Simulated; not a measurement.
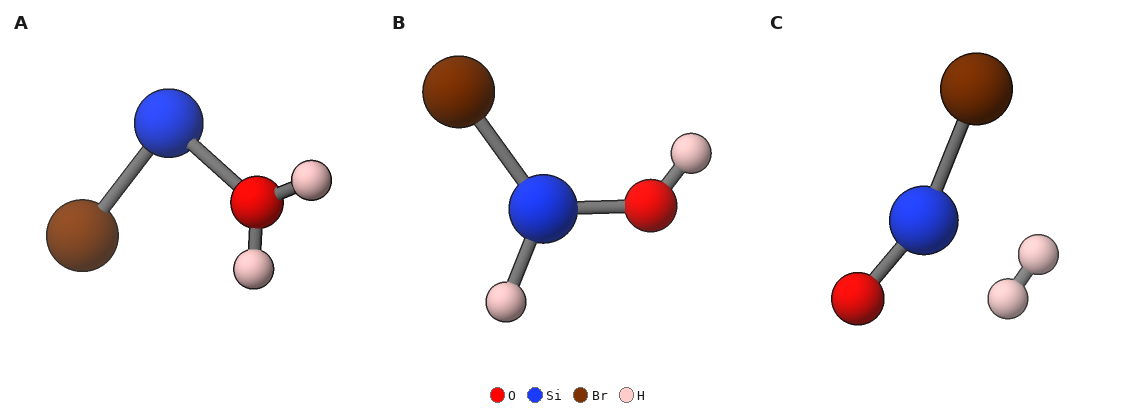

3 stationary structures of one formula. Charge +1, singlet. Geometries: PBE0-D4/def2-TZVP. Electronic energies: RHF-CCSD(T) (frozen core)/def2-TZVPP, without zero-point energy. No frequency run is at hand to confirm each as a minimum.

Rank them by energy, lowest first.

Answer. B is lowest (Cs); A lies 0.602 eV above it (Cs), C lies 3.159 eV above it (Cs).

Time and hardware: 3 timed runs behind this (CCSD(T)/def2-TZVPP) needed 23 to 26 s of wall time each, on 2 threads of Intel Xeon Platinum 8259CL. Shared hosts; development build.
